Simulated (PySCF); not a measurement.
# Excited-state calculation, with input and output: C5H3F3O2

C5H3F3O2, computed with TDA PBE/def2-SVPD, vertical, gas phase, core orbitals frozen in the response (PySCF 2.14.0).

The geometry comes from this level: GFN2-xTB. It belongs to a series of runs on one base structure; here: PBE/def2-SVPD; 6 states, TDA; conv 1e-06; aux def2-universal-jkfit.

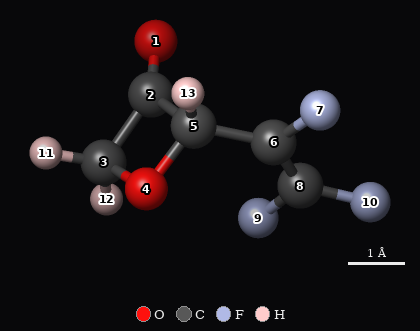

**Figure 1.** The input geometry (ball-and-stick view, seen at a tilt; atoms are numbered from 1 in the order of the input). Bond lengths as drawn: C–C 1.33 to 1.54 Å, C–F 1.32 to 1.34 Å, C–H 1.09 to 1.10 Å and C–O 1.19 to 1.43 Å.

Input
```
{"job": {"kind": "uv", "xc": "PBE", "basis": "def2-SVPD", "nstates": 6, "ntriplets": 5, "tda": true, "scf": {"conv": 1e-06, "aux": "def2-universal-jkfit"}}, "charge": 0, "multiplicity": 1}
O      1.315793    -1.853224     0.645296
C      1.126843    -0.717439     0.358052
C      1.697149     0.305151    -0.589060
O      0.727747     1.263611    -0.147674
C      0.132399     0.369823     0.798437
C     -1.320260     0.096231     0.575947
F     -2.108399     0.194504     1.658791
C     -1.862374    -0.227637    -0.595014
F     -1.151515    -0.371017    -1.702488
F     -3.141868    -0.450714    -0.820978
H      2.723244     0.619570    -0.382050
H      1.591158     0.062309    -1.649636
H      0.265695     0.709318     1.832649
```

The first line tells a small driver script what to run in PySCF; the rest is the geometry in Å.

Hardware: 1 CPU thread, shared host.

Run as:
```bash
OMP_NUM_THREADS=1 python <driver script> task.json out
```

What the program printed
```
final grid: 129384 points
cycle   1  E = -640.8932319740  dE =  1.746e+00  |g| = 1.103e+00  |ddm| = 5.731e+00
cycle   2  E = -639.3089499854  dE =  1.584e+00  |g| = 2.950e+00  |ddm| = 5.447e+00
cycle   3  E = -641.0874264557  dE = -1.778e+00  |g| = 3.961e-01  |ddm| = 4.611e+00
cycle   4  E = -641.1072475772  dE = -1.982e-02  |g| = 2.647e-01  |ddm| = 8.078e-01
cycle   5  E = -641.1194360772  dE = -1.219e-02  |g| = 8.063e-02  |ddm| = 3.903e-01
cycle   6  E = -641.1207383135  dE = -1.302e-03  |g| = 2.927e-02  |ddm| = 1.506e-01
cycle   7  E = -641.1208903218  dE = -1.520e-04  |g| = 1.149e-02  |ddm| = 4.912e-02
cycle   8  E = -641.1209196158  dE = -2.929e-05  |g| = 3.330e-03  |ddm| = 1.800e-02
cycle   9  E = -641.1209217627  dE = -2.147e-06  |g| = 1.140e-03  |ddm| = 5.024e-03
cycle  10  E = -641.1209220173  dE = -2.546e-07  |g| = 3.991e-04  |ddm| = 2.461e-03
converged SCF energy = -641.1209220173

Static polarisability (au): isotropic 69.082, principal 59.906 67.692 79.649

Singlet excitations
state   eV       nm        f      main configurations
  1   3.6490    339.8   0.00613   H->L 0.98
  2   4.3839    282.8   0.00121   H-1->L 0.98
  3   4.5837    270.5   0.00267   H-2->L 0.96
  4   5.2555    235.9   0.05923   H->L+1 0.54, H-2->L+1 0.25, H-1->L+1 0.16
  5   5.4811    226.2   0.00460   H-1->L+1 0.79, H-2->L+1 0.16
  6   5.9353    208.9   0.00069   H->L+2 0.78, H-2->L+1 0.13

Triplet excitations (Tamm-Dancoff, eV): 3.3367 3.9778 4.0948 4.2703 5.1984
```

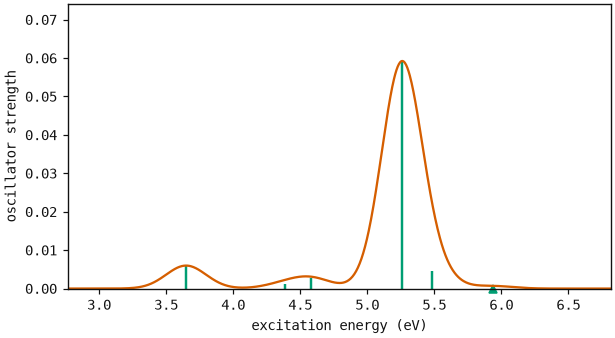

**Figure 2.** Computed excitations as sticks (degenerate states added up, dark ones marked on the axis), with a Gaussian envelope of 0.35 eV full width at half maximum, scaled to the tallest. Of the 6 states the lowest lies at 3.65 eV (f = 0.006); the strongest line is at 5.26 eV, or 236 nm (f = 0.059).

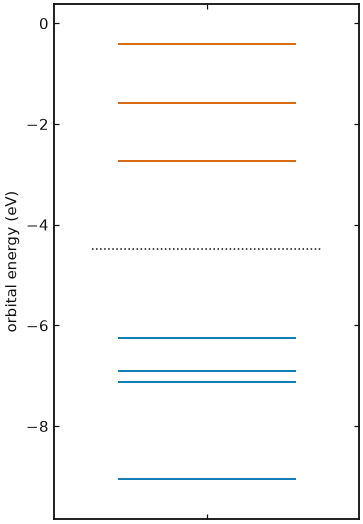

**Figure 3.** Orbital energies near the frontier; the dotted line parts filled from empty levels, and levels within 0.02 eV of each other stand side by side. Highest filled −6.25 eV, lowest empty −2.73 eV, 3.52 eV apart.

Summary

```json
{"quantity": "outcome", "value": "converged"}
{"quantity": "total energy", "value": "−641.120922 hartree"}
{"quantity": "HOMO", "value": "−6.25 eV"}
{"quantity": "LUMO", "value": "−2.73 eV"}
{"quantity": "dipole moment", "value": "1.75 D"}
{"quantity": "mean polarisability", "value": "69.08 a.u."}
{"quantity": "lowest singlet excitation", "value": "3.65 eV"}
{"quantity": "wall time", "value": "36 s"}
{"quantity": "peak memory", "value": "0.78 GiB"}
```

Settings chosen away from the usual ones: PBE/def2-SVPD; 6 states, TDA; conv 1e-06; aux def2-universal-jkfit.

Hardware: one thread of Arm Neoverse V2. The machine was shared with other jobs.
